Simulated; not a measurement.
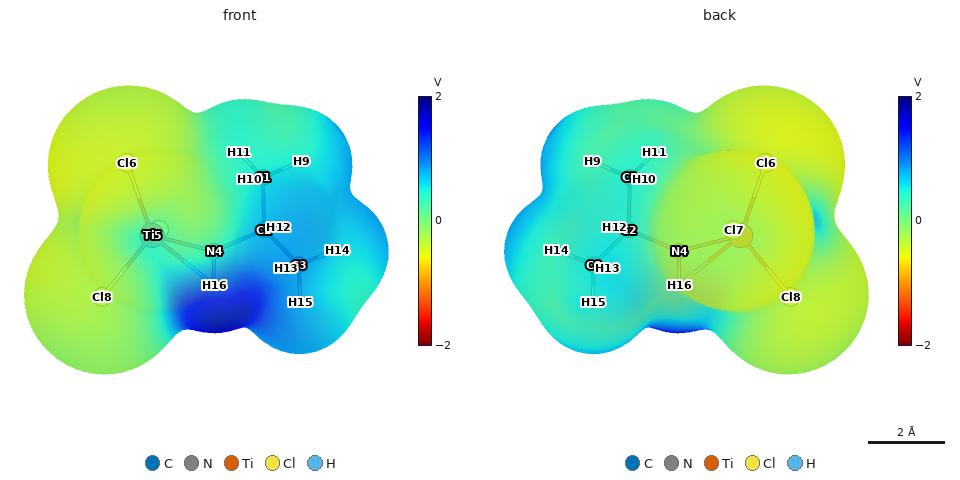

C$_{3}$H$_{8}$Cl$_{3}$NTi. The electrostatic potential painted on the density surface at 0.001 e/bohr³, seen from the front and from behind; the colour scale runs from red (negative) to blue (positive).

Geometry: PBE0-D4/def2-TZVP.

These are results of RKS PBE0-D4/def2-TZVPP, not measurements.

Input file:

```
crystal:
  periodic: [false, false, false]
  atoms:
    - {symbol: C, position_ang: [1.365937, 0.516807, -0.524966]}
    - {symbol: C, position_ang: [0.619665, -0.090295, 0.647887]}
    - {symbol: C, position_ang: [0.798261, -1.600151, 0.708734]}
    - {symbol: N, position_ang: [-0.798806, 0.242085, 0.589133]}
    - {symbol: Ti, position_ang: [-1.923931, 0.955812, -0.666467]}
    - {symbol: Cl, position_ang: [-1.320126, 3.022237, -1.108071]}
    - {symbol: Cl, position_ang: [-1.779004, -0.253438, -2.496548]}
    - {symbol: Cl, position_ang: [-3.926544, 0.863087, 0.207904]}
    - {symbol: H, position_ang: [2.430431, 0.290700, -0.444047]}
    - {symbol: H, position_ang: [1.006836, 0.102864, -1.471232]}
    - {symbol: H, position_ang: [1.248503, 1.601223, -0.552348]}
    - {symbol: H, position_ang: [1.017913, 0.349544, 1.572632]}
    - {symbol: H, position_ang: [0.410722, -2.062371, -0.202238]}
    - {symbol: H, position_ang: [1.856490, -1.854114, 0.804635]}
    - {symbol: H, position_ang: [0.269441, -2.029472, 1.563210]}
    - {symbol: H, position_ang: [-1.298889, -0.077117, 1.415882]}
basis:
  gaussian: {orbitals: def2-TZVPP}
hamiltonian: {xc: pbe0, dispersion: d4}
output: {orbitals: {seedname: orbitals}}
```

Launched as:

```sh
dft run in.yaml --threads 5 --pin off --events-out ev --progress --plain --max-ram 66560MiB --backend cuda --devices 0, --max-vram 37GiB
```

**Describe the electrostatic potential map.**

The most negative region (about −0.5 V) lies over Cl6 and Cl7, the most positive (about +1.8 V) over H16.

The PBE0-D4/def2-TZVPP single point behind this (16 atoms in its input) took 12 s of wall time on one NVIDIA H100 GPU, with 5 threads of AMD EPYC 7R13. The host and GPU were shared, so the time is rough. The program was a development build.
